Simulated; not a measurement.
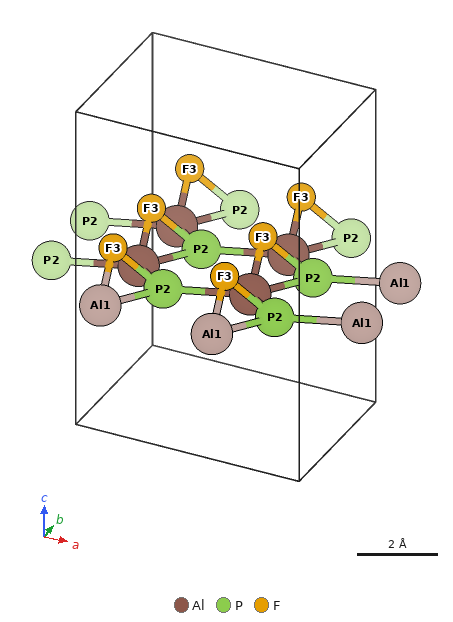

Figure 1. The input geometry (ball-and-stick view of the 2 × 2 repeat of the cell, with the vacuum cut short, seen slightly off an axis; neighbours outside the cell are drawn fainter; atoms are numbered from 1 in the order of the input). An atom can appear more than once, as a periodic image. Near neighbours in the periodic cell (some may lie outside the picture): Al has 1 F at 1.75 Å and 3 P at 2.27 Å; P has 3 Al at 2.27 Å and 1 F at 1.75 Å; F has 1 Al at 1.75 Å and 1 P at 1.75 Å.

**Geometry relaxation of AlPF (part 1 of 2)**

- system: AlPF (slab, 3 atoms in the cell)
- method: DFT PBE+D3(BJ), scalar-relativistic, plane waves, PAW, PAW set soft_1, spin-polarised

The input holds or restrains some coordinates. Forces given for the steps count only the free coordinates. Figures and captions count atoms from 1; the log counts them from 0 in places.

## Output
```
Engine: dft, aarch64-unknown-linux-gnu
Pseudopotentials: kind: paw
Pseudopotential: Al, paw, valence charge 3, recommended cutoff 420 eV (normal), [file]
Pseudopotential: P, paw, valence charge 5, recommended cutoff 420 eV (normal), [file]
Pseudopotential: F, paw, valence charge 7, recommended cutoff 420 eV (normal), [file]
Functional definition: PBE
  parameter kappa = 0.804
  parameter beta = 0.06672455060314922
  exchange = pbe_x(kappa = kappa, mu = beta*pi^2/3)
  correlation = pbe_c(beta = beta)
Crystal: 3 atoms, lattice volume = 207.050 Å³
Basis set: ecut = 420 eV, 4119 PW (Γ), exchange–correlation on 54×54×216 points (8 copies of the dense FFT grid, shifted against one another)
Bands: 12, of which v1, the nominal top of the filled ones, is band 8 counted from 1 (7 counted from 0)
Symmetry: 1 space group operations
k-points: 41 of 81 (time reversal used)
Non-local potential: Al, projectors of the file, l = 0: 2, l = 1: 2, l = 2: 1
Non-local potential: P, projectors of the file, l = 0: 2, l = 1: 2, l = 2: 1
Non-local potential: F, projectors of the file, l = 0: 2, l = 1: 2, l = 2: 1
PAW form: soft (Blöchl's): semilocal exchange-correlation on the pseudo side does not see the compensation charge
PAW one-centre angular grid: Al, 110 points (default); XC on 64 Gauss nodes
PAW one-centre angular grid: P, 110 points (default); XC on 64 Gauss nodes
PAW one-centre angular grid: F, 110 points (default); XC on 64 Gauss nodes
Initial density: superposition of atomic densities (neutral atoms: chi_scale 0, normalization atom)
Starting moments: Σ|m| = 1 μB on 1 of 3 sites
Initial wavefunctions: pseudopotential atomic-orbital guess
Functional: x = pbe(κ = 0.804, μ = 0.2195149727645171), c = pbe(β = 0.06672455060314922)
SCF iter   1: F=—  HF=-2100.751775 eV  |F-HF|=—  |Δ(HF+E_count)|=         —  Δρ=3.78e-2 (↑1.64e-2 ↓3.78e-2)  dr2=2.52e0  dr2_m=9.87e-1  M=0.264 μB ∫|m|=0.318 μB  β_m=0.30  ethr=3.10e-3  p=-0.000 e·Å  D=-1.04e-7 V/Å  ΔV_dip=0.00 eV  dr2_dipole=1.14e-3  V_vac-E_F(+/−)=5.90/5.90 eV  ⟨swp⟩=10.5  Hψ=9788  notcnv=0
efield: sawtooth ramp at fractional position 0.7756 (placed from the atoms, in the widest stretch of the axis that holds none; the zero of the levels goes with the place), width 0.0400; the density the first Hamiltonian is built on has a dipole p = -0.000 e·Å; the dipole correction subtracts the counter field D = -1.04e-7 V/Å, which shifts the + side's vacuum level by +0.00 eV against the − side's; the planar-averaged density in the ramp window peaks in size at 2.0e-7 e/Å³
preconditioner: auto → LDOS  [metal: Δε(μ)=0.008 eV  Ē_g=11.393 eV  σ=0.050 eV  W_gap=0.09  n_scr=8 (ndim 8)  ℏωp=9.3 eV  f_vac=0.656  D(μ)=2.94/eV (n_scr^D=6)]
spin=Collinear: LDOS preconditioning applied to the charge; magnetization (m = ρ↑ − ρ↓) channel mixes plain (no charge-response kernel on spin).
SCF iter   2: F=—  HF=-2100.510882 eV  |F-HF|=—  |Δ(HF+E_count)|=   2.41e-1  Δρ=2.69e-2 (↑1.13e-2 ↓2.69e-2)  dr2=1.28e0  dr2_m=5.17e-1  M=0.277 μB ∫|m|=0.315 μB  β_m=0.30  ethr=3.10e-3  p=0.012 e·Å  D=1.09e-2 V/Å  ΔV_dip=-0.17 eV  dr2_dipole=4.33e-3  V_vac-E_F(+/−)=5.45/5.62 eV  ⟨swp⟩=3.0  Hψ=2542  notcnv=0  defer=13  κ⁻¹=1.0e0(r=1)
SCF iter   3: F=—  HF=-2100.209760 eV  |F-HF|=—  |Δ(HF+E_count)|=   3.01e-1  Δρ=1.56e-2 (↑1.07e-2 ↓1.56e-2)  dr2=2.37e-1  dr2_m=2.72e-1  M=0.292 μB ∫|m|=0.319 μB  β_m=0.30  ethr=3.10e-3  p=0.033 e·Å  D=2.89e-2 V/Å  ΔV_dip=-0.45 eV  dr2_dipole=1.02e-2  V_vac-E_F(+/−)=4.49/4.94 eV  ⟨swp⟩=3.3  Hψ=2780  notcnv=0  defer=14  κ⁻¹=6.0e-3(r=2)
SCF iter   4: F=—  HF=-2100.251877 eV  |F-HF|=—  |Δ(HF+E_count)|=   4.21e-2  Δρ=1.13e-2 (↑7.45e-3 ↓1.13e-2)  dr2=7.56e-2  dr2_m=1.47e-1  M=0.290 μB ∫|m|=0.311 μB  β_m=0.30  ethr=1.58e-3  p=0.030 e·Å  D=2.61e-2 V/Å  ΔV_dip=-0.41 eV  dr2_dipole=3.10e-3  V_vac-E_F(+/−)=4.21/4.62 eV  ⟨swp⟩=2.4  Hψ=1700  notcnv=0  defer=15  κ⁻¹=1.6e-3(r=3)
SCF iter   5: F=—  HF=-2100.286917 eV  |F-HF|=—  |Δ(HF+E_count)|=   3.50e-2  Δρ=7.65e-3 (↑5.86e-3 ↓7.65e-3)  dr2=1.99e-2  dr2_m=8.05e-2  M=0.295 μB ∫|m|=0.311 μB  β_m=0.30  ethr=5.04e-4  p=0.026 e·Å  D=2.29e-2 V/Å  ΔV_dip=-0.35 eV  dr2_dipole=9.43e-4  V_vac-E_F(+/−)=4.03/4.39 eV  ⟨swp⟩=2.9  Hψ=1886  notcnv=0  defer=15  κ⁻¹=8.8e-4(r=4)
SCF iter   6: F=—  HF=-2100.307634 eV  |F-HF|=—  |Δ(HF+E_count)|=   2.07e-2  Δρ=5.02e-3 (↑4.66e-3 ↓5.02e-3)  dr2=3.51e-3  dr2_m=4.39e-2  M=0.303 μB ∫|m|=0.315 μB  β_m=0.30  ethr=1.33e-4  p=0.021 e·Å  D=1.79e-2 V/Å  ΔV_dip=-0.28 eV  dr2_dipole=3.88e-4  V_vac-E_F(+/−)=4.03/4.31 eV  ⟨swp⟩=3.9  Hψ=2123  notcnv=0  defer=15  κ⁻¹=1.1e-4(r=5)
SCF iter   7: F=—  HF=-2100.315472 eV  |F-HF|=—  |Δ(HF+E_count)|=   7.84e-3  Δρ=3.81e-3 (↑3.37e-3 ↓3.81e-3)  dr2=8.78e-4  dr2_m=2.43e-2  M=0.309 μB ∫|m|=0.319 μB  β_m=1.20  ethr=2.34e-5  p=0.015 e·Å  D=1.30e-2 V/Å  ΔV_dip=-0.20 eV  dr2_dipole=4.60e-7  V_vac-E_F(+/−)=4.11/4.32 eV  ⟨swp⟩=3.1  Hψ=2045  notcnv=0  defer=16
Mixer restart at iter 7: flushing history
spin-set hold released at iteration 7 (site moments contracting): the magnetisation degrees of freedom join the quasi-Newton model from the next iteration; the mixer history was flushed
SCF iter   8: F=—  HF=-2100.319708 eV  |F-HF|=—  |Δ(HF+E_count)|=   4.24e-3  Δρ=5.73e-4 (↑5.73e-4 ↓4.74e-4)  dr2=4.36e-4  dr2_m=4.20e-4  M=0.342 μB ∫|m|=0.349 μB  β_m=0.29  ethr=5.85e-6  p=0.015 e·Å  D=1.29e-2 V/Å  ΔV_dip=-0.20 eV  dr2_dipole=5.91e-6  V_vac-E_F(+/−)=4.13/4.33 eV  ⟨swp⟩=2.2  Hψ=2054  notcnv=0  defer=16
density mixer auto → msr1: a metal under ldos (density of states about μ 0.89 of a free-electron gas's, 8 screened modes)
SCF iter   9: F=—  HF=-2100.322105 eV  |F-HF|=—  |Δ(HF+E_count)|=   2.40e-3  Δρ=3.60e-4 (↑2.42e-4 ↓3.60e-4)  dr2=2.83e-4  dr2_m=1.18e-4  M=0.345 μB ∫|m|=0.351 μB  β_m=0.65  ethr=2.91e-6  p=0.015 e·Å  D=1.28e-2 V/Å  ΔV_dip=-0.20 eV  dr2_dipole=8.16e-6  V_vac-E_F(+/−)=4.13/4.33 eV  ⟨swp⟩=2.7  Hψ=1656  notcnv=0  defer=16
SCF iter  10: F=—  HF=-2100.324768 eV  |F-HF|=—  |Δ(HF+E_count)|=   2.66e-3  Δρ=1.87e-4 (↑1.74e-4 ↓1.87e-4)  dr2=5.78e-5  dr2_m=4.74e-5  M=0.369 μB ∫|m|=0.373 μB  β_m=0.77  ethr=1.88e-6  p=0.014 e·Å  D=1.20e-2 V/Å  ΔV_dip=-0.19 eV  dr2_dipole=1.57e-6  V_vac-E_F(+/−)=4.15/4.34 eV  ⟨swp⟩=2.0  Hψ=1862  notcnv=0  defer=16
SCF iter  11: F=—  HF=-2100.324983 eV  |F-HF|=—  |Δ(HF+E_count)|=   2.15e-4  Δρ=1.69e-4 (↑1.69e-4 ↓1.37e-4)  dr2=2.03e-5  dr2_m=4.02e-5  M=0.385 μB ∫|m|=0.390 μB  β_m=0.88  ethr=3.85e-7  p=0.014 e·Å  D=1.18e-2 V/Å  ΔV_dip=-0.18 eV  dr2_dipole=2.03e-6  V_vac-E_F(+/−)=4.16/4.34 eV  ⟨swp⟩=2.3  Hψ=1657  notcnv=0  defer=16
SCF iter  12: F=—  HF=-2100.325257 eV  |F-HF|=—  |Δ(HF+E_count)|=   2.74e-4  Δρ=1.72e-4 (↑1.72e-4 ↓1.38e-4)  dr2=9.14e-6  dr2_m=4.41e-5  M=0.414 μB ∫|m|=0.419 μB  β_m=0.94  ethr=1.04e-7  p=0.013 e·Å  D=1.15e-2 V/Å  ΔV_dip=-0.18 eV  dr2_dipole=7.23e-8  V_vac-E_F(+/−)=4.16/4.34 eV  ⟨swp⟩=12.9  Hψ=7099  notcnv=0
SCF iter  13: F=—  HF=-2100.325669 eV  |F-HF|=—  |Δ(HF+E_count)|=   4.12e-4  Δρ=2.16e-4 (↑2.16e-4 ↓1.76e-4)  dr2=1.58e-5  dr2_m=7.10e-5  M=0.462 μB ∫|m|=0.467 μB  β_m=0.44  ethr=6.09e-8  p=0.013 e·Å  D=1.14e-2 V/Å  ΔV_dip=-0.18 eV  dr2_dipole=2.00e-8  V_vac-E_F(+/−)=4.16/4.33 eV  ⟨swp⟩=11.6  Hψ=6662  notcnv=0
SCF iter  14: F=-2100.326708 eV  HF=-2100.326435 eV  |F-HF|=2.73e-4  |Δ(HF+E_count)|=   7.67e-4  Δρ=3.42e-4 (↑3.42e-4 ↓2.88e-4)  dr2=4.77e-5  dr2_m=1.83e-4  M=0.533 μB ∫|m|=0.538 μB  β_m=0.53  ethr=6.09e-8  p=0.013 e·Å  D=1.13e-2 V/Å  ΔV_dip=-0.17 eV  dr2_dipole=1.50e-8  V_vac-E_F(+/−)=4.15/4.32 eV  ⟨swp⟩=3.6  Hψ=2315  notcnv=0  recentre
SCF iter  15: F=-2100.326714 eV  HF=-2100.326440 eV  |F-HF|=2.74e-4  |Δ(HF+E_count)|=   4.55e-6  Δρ=3.43e-4 (↑3.43e-4 ↓2.85e-4)  dr2=4.16e-5  dr2_m=1.83e-4  M=0.533 μB ∫|m|=0.539 μB  β_m=0.27  ethr=6.09e-8  p=0.013 e·Å  D=1.13e-2 V/Å  ΔV_dip=-0.18 eV  dr2_dipole=7.39e-8  V_vac-E_F(+/−)=4.15/4.32 eV  ⟨swp⟩=2.2  Hψ=1522  notcnv=0
SCF iter  16: F=-2100.328109 eV  HF=-2100.327592 eV  |F-HF|=5.18e-4  |Δ(HF+E_count)|=   1.15e-3  Δρ=4.84e-4 (↑4.84e-4 ↓3.97e-4)  dr2=1.08e-4  dr2_m=3.56e-4  M=0.605 μB ∫|m|=0.610 μB  β_m=0.41  ethr=6.09e-8  p=0.013 e·Å  D=1.13e-2 V/Å  ΔV_dip=-0.17 eV  dr2_dipole=3.89e-7  V_vac-E_F(+/−)=4.14/4.31 eV  ⟨swp⟩=3.6  Hψ=2247  notcnv=0
SCF iter  17: F=-2100.330231 eV  HF=-2100.330248 eV  |F-HF|=1.72e-5  |Δ(HF+E_count)|=   2.66e-3  Δρ=3.86e-4 (↑3.86e-4 ↓3.43e-4)  dr2=5.27e-4  dr2_m=1.49e-4  M=0.698 μB ∫|m|=0.705 μB  β_m=0.85  ethr=6.09e-8  p=0.013 e·Å  D=1.11e-2 V/Å  ΔV_dip=-0.17 eV  dr2_dipole=5.66e-7  V_vac-E_F(+/−)=4.14/4.31 eV  ⟨swp⟩=4.3  Hψ=2686  notcnv=0
SCF iter  18: F=-2100.330095 eV  HF=-2100.330191 eV  |F-HF|=9.62e-5  |Δ(HF+E_count)|=   5.74e-5  Δρ=5.12e-4 (↑4.61e-4 ↓5.12e-4)  dr2=8.50e-4  dr2_m=2.65e-4  M=0.713 μB ∫|m|=0.723 μB  β_m=0.85  ethr=6.09e-8  p=0.013 e·Å  D=1.10e-2 V/Å  ΔV_dip=-0.17 eV  dr2_dipole=6.62e-7  V_vac-E_F(+/−)=4.16/4.33 eV  ⟨swp⟩=4.3  Hψ=2724  notcnv=0  defer=2  recentre
SCF iter  19: F=-2100.330339 eV  HF=-2100.330591 eV  |F-HF|=2.52e-4  |Δ(HF+E_count)|=   4.00e-4  Δρ=3.02e-4 (↑2.02e-4 ↓3.02e-4)  dr2=5.10e-4  dr2_m=1.41e-5  M=0.704 μB ∫|m|=0.712 μB  β_m=0.88  ethr=6.09e-8  p=0.012 e·Å  D=1.08e-2 V/Å  ΔV_dip=-0.17 eV  dr2_dipole=3.91e-7  V_vac-E_F(+/−)=4.14/4.31 eV  ⟨swp⟩=3.4  Hψ=2324  notcnv=0  defer=6
SCF iter  20: F=-2100.330357 eV  HF=-2100.330458 eV  |F-HF|=1.01e-4  |Δ(HF+E_count)|=   1.32e-4  Δρ=2.99e-4 (↑2.66e-4 ↓2.99e-4)  dr2=3.76e-4  dr2_m=6.84e-5  M=0.707 μB ∫|m|=0.716 μB  β_m=0.71  ethr=6.09e-8  p=0.012 e·Å  D=1.09e-2 V/Å  ΔV_dip=-0.17 eV  dr2_dipole=1.87e-7  V_vac-E_F(+/−)=4.15/4.32 eV  ⟨swp⟩=3.2  Hψ=2071  notcnv=0  defer=7
SCF iter  21: F=-2100.330435 eV  HF=-2100.330487 eV  |F-HF|=5.16e-5  |Δ(HF+E_count)|=   2.85e-5  Δρ=1.90e-4 (↑1.78e-4 ↓1.90e-4)  dr2=1.71e-4  dr2_m=2.68e-5  M=0.706 μB ∫|m|=0.714 μB  β_m=0.10  ethr=6.09e-8  p=0.013 e·Å  D=1.11e-2 V/Å  ΔV_dip=-0.17 eV  dr2_dipole=1.15e-7  V_vac-E_F(+/−)=4.14/4.31 eV  ⟨swp⟩=3.0  Hψ=1966  notcnv=0  defer=7
SCF iter  22: F=-2100.330475 eV  HF=-2100.330490 eV  |F-HF|=1.51e-5  |Δ(HF+E_count)|=   3.25e-6  Δρ=9.21e-5 (↑9.21e-5 ↓8.55e-5)  dr2=4.83e-5  dr2_m=4.93e-6  M=0.703 μB ∫|m|=0.712 μB  β_m=0.39  ethr=6.09e-8  p=0.013 e·Å  D=1.14e-2 V/Å  ΔV_dip=-0.18 eV  dr2_dipole=1.42e-8  V_vac-E_F(+/−)=4.13/4.31 eV  ⟨swp⟩=3.4  Hψ=2038  notcnv=0  defer=10
SCF iter  23: F=-2100.330285 eV  HF=-2100.329989 eV  |F-HF|=2.96e-4  |Δ(HF+E_count)|=   5.01e-4  Δρ=4.08e-4 (↑4.08e-4 ↓3.66e-4)  dr2=1.52e-4  dr2_m=2.52e-4  M=0.714 μB ∫|m|=0.724 μB  β_m=0.39  ethr=6.09e-8  p=0.013 e·Å  D=1.12e-2 V/Å  ΔV_dip=-0.17 eV  dr2_dipole=9.66e-8  V_vac-E_F(+/−)=4.15/4.32 eV  ⟨swp⟩=3.6  Hψ=2287  notcnv=0  defer=12  recentre
SCF iter  24: F=-2100.330488 eV  HF=-2100.330479 eV  |F-HF|=8.55e-6  |Δ(HF+E_count)|=   4.90e-4  Δρ=3.80e-5 (↑3.80e-5 ↓3.05e-5)  dr2=2.81e-6  dr2_m=1.73e-6  M=0.704 μB ∫|m|=0.712 μB  β_m=0.69  ethr=6.09e-8  p=0.013 e·Å  D=1.16e-2 V/Å  ΔV_dip=-0.18 eV  dr2_dipole=2.09e-10  V_vac-E_F(+/−)=4.13/4.31 eV  ⟨swp⟩=3.9  Hψ=2432  notcnv=0  defer=15
SCF iter  25: F=-2100.330490 eV  HF=-2100.330489 eV  |F-HF|=1.65e-6  |Δ(HF+E_count)|=   9.40e-6  Δρ=1.50e-5 (↑1.50e-5 ↓1.43e-5)  dr2=2.45e-7  dr2_m=3.36e-7  M=0.704 μB ∫|m|=0.712 μB  β_m=0.85  ethr=1.88e-8  p=0.013 e·Å  D=1.17e-2 V/Å  ΔV_dip=-0.18 eV  dr2_dipole=2.85e-9  V_vac-E_F(+/−)=4.13/4.31 eV  ⟨swp⟩=9.4  Hψ=5556  notcnv=0
SCF iter  26: F=-2100.330490 eV  HF=-2100.330490 eV  |F-HF|=2.20e-7  |Δ(HF+E_count)|=   1.77e-6  Δρ=2.58e-6 (↑2.01e-6 ↓2.58e-6)  dr2=1.69e-8  dr2_m=6.22e-9  M=0.704 μB ∫|m|=0.712 μB  ethr=1.63e-9  p=0.013 e·Å  D=1.17e-2 V/Å  ΔV_dip=-0.18 eV  dr2_dipole=4.26e-10  V_vac-E_F(+/−)=4.13/4.32 eV  ⟨swp⟩=7.5  Hψ=4635  notcnv=0
at 9 of the mixer's solves, the last at iteration 22, it left a direction of its history that read negative out of its fit and stepped the other way along it
SCF 1 converged in 26 iterations: F = -2100.330490 eV  dr2 = 1.69e-8
  greatest PAW one-centre occupation: 0.941 electrons in one spin orbital (limit 2), on the F atom at site 2 (counted from 0), in its partial waves of l = 0
relax step   1: F+E_penalty+E_count = -2100.33049049 eV  Δ(F+E_penalty+E_count) = +0.000e0 eV  max|allowed force component| = 4.514e0 eV/Å  Δτ_max = 0.0000 Å  (26 SCF iters, dr2 threshold 1.56e-5 eV, accepted)
Initial density: handed on by an earlier stage of this run
Starting moments: Σ|m| = 1 μB on 1 of 3 sites; this step starts from the density that it was given
Initial wavefunctions: those handed on with the density
iter 1 solved again at ethr=3.16e-4 eV; its pass at ethr=3.10e-3 eV (dr2=4.74e-2 eV) is discarded
SCF iter   1: F=—  HF=-2100.672956 eV  |F-HF|=—  |Δ(HF+E_count)|=         —  Δρ=6.48e-3 (↑4.02e-3 ↓6.48e-3)  dr2=4.78e-2  dr2_m=4.43e-2  M=0.673 μB ∫|m|=0.689 μB  β_m=1.20  ethr=3.16e-4  p=0.013 e·Å  D=1.17e-2 V/Å  ΔV_dip=-0.18 eV  dr2_dipole=7.20e-3  V_vac-E_F(+/−)=4.25/4.43 eV  ⟨swp⟩=1.4  Hψ=5830  notcnv=0  defer=25
efield: sawtooth ramp at fractional position 0.7756 (handed on by an earlier solve), width 0.0400; the density the first Hamiltonian is built on has a dipole p = 0.013 e·Å; the dipole correction subtracts the counter field D = 1.17e-2 V/Å, which shifts the + side's vacuum level by -0.18 eV against the − side's; the planar-averaged density in the ramp window peaks in size at 7.4e-7 e/Å³
preconditioner: auto → LDOS  [metal: Δε(μ)=0.033 eV  Ē_g=10.303 eV  σ=0.050 eV  W_gap=0.33  n_scr=8 (ndim 8)  ℏωp=9.3 eV  f_vac=0.678  D(μ)=1.76/eV (n_scr^D=6)]
spin=Collinear: LDOS preconditioning applied to the charge; magnetization (m = ρ↑ − ρ↓) channel mixes plain (no charge-response kernel on spin).
SCF iter   2: F=—  HF=-2100.691163 eV  |F-HF|=—  |Δ(HF+E_count)|=   1.82e-2  Δρ=1.78e-3 (↑1.78e-3 ↓1.39e-3)  dr2=2.19e-2  dr2_m=4.22e-4  M=0.659 μB ∫|m|=0.669 μB  β_m=0.30  ethr=3.16e-4  p=0.006 e·Å  D=5.40e-3 V/Å  ΔV_dip=-0.08 eV  dr2_dipole=3.71e-3  V_vac-E_F(+/−)=4.32/4.41 eV  ⟨swp⟩=2.2  Hψ=1605  notcnv=0  defer=25
density mixer auto → msr1: a metal under ldos (density of states about μ 0.77 of a free-electron gas's, 8 screened modes)
SCF iter   3: F=—  HF=-2100.687507 eV  |F-HF|=—  |Δ(HF+E_count)|=   3.66e-3  Δρ=1.30e-3 (↑1.30e-3 ↓9.94e-4)  dr2=1.09e-2  dr2_m=6.49e-4  M=0.656 μB ∫|m|=0.666 μB  β_m=0.61  ethr=1.46e-4  p=0.001 e·Å  D=5.23e-4 V/Å  ΔV_dip=-0.01 eV  dr2_dipole=2.06e-3  V_vac-E_F(+/−)=4.38/4.39 eV  ⟨swp⟩=1.9  Hψ=1078  notcnv=0  defer=26
SCF iter   4: F=—  HF=-2100.685406 eV  |F-HF|=—  |Δ(HF+E_count)|=   2.10e-3  Δρ=3.95e-4 (↑3.95e-4 ↓3.58e-4)  dr2=9.55e-4  dr2_m=5.61e-6  M=0.652 μB ∫|m|=0.662 μB  β_m=0.80  ethr=7.27e-5  p=-0.013 e·Å  D=-1.16e-2 V/Å  ΔV_dip=0.18 eV  dr2_dipole=1.22e-4  V_vac-E_F(+/−)=4.52/4.34 eV  ⟨swp⟩=2.8  Hψ=1768  notcnv=0  defer=26
SCF iter   5: F=—  HF=-2100.685785 eV  |F-HF|=—  |Δ(HF+E_count)|=   3.80e-4  Δρ=1.39e-4 (↑1.39e-4 ↓1.28e-4)  dr2=1.72e-4  dr2_m=1.07e-6  M=0.650 μB ∫|m|=0.659 μB  β_m=0.85  ethr=6.37e-6  p=-0.017 e·Å  D=-1.52e-2 V/Å  ΔV_dip=0.24 eV  dr2_dipole=2.33e-5  V_vac-E_F(+/−)=4.56/4.32 eV  ⟨swp⟩=2.8  Hψ=1733  notcnv=0  defer=26
SCF iter   6: F=—  HF=-2100.685997 eV  |F-HF|=—  |Δ(HF+E_count)|=   2.11e-4  Δρ=5.50e-5 (↑5.50e-5 ↓5.38e-5)  dr2=1.58e-5  dr2_m=8.40e-8  M=0.648 μB ∫|m|=0.658 μB  β_m=0.82  ethr=1.15e-6  p=-0.019 e·Å  D=-1.70e-2 V/Å  ΔV_dip=0.26 eV  dr2_dipole=1.08e-8  V_vac-E_F(+/−)=4.58/4.31 eV  ⟨swp⟩=2.9  Hψ=1736  notcnv=0  defer=26
SCF iter   7: F=-2100.686026 eV  HF=-2100.686020 eV  |F-HF|=6.17e-6  |Δ(HF+E_count)|=   2.32e-5  Δρ=1.56e-5 (↑1.56e-5 ↓1.38e-5)  dr2=1.06e-6  dr2_m=1.55e-8  M=0.648 μB ∫|m|=0.657 μB  ethr=1.05e-7  p=-0.019 e·Å  D=-1.70e-2 V/Å  ΔV_dip=0.26 eV  dr2_dipole=3.17e-8  V_vac-E_F(+/−)=4.58/4.31 eV  ⟨swp⟩=10.1  Hψ=5737  notcnv=0
SCF 2 converged in 7 iterations: F = -2100.686026 eV  dr2 = 1.06e-6
[... from here on the iterations of each SCF are left out, up to the last one ...]
```

Time and hardware: a run of the PBE+D3(BJ) relaxation behind this (3 atoms in its input) needed 1.7 min (wall time) on one thread of Intel Xeon 6975P-C (Granite Rapids), with a peak memory of 0.6 GiB. Launch command: `dft run input.yaml --threads 1 --pin off --max-ram 3072MiB --backend cpu --events-out ev --progress --plain --runs-dir out`. The host was shared, and the program was a development build.
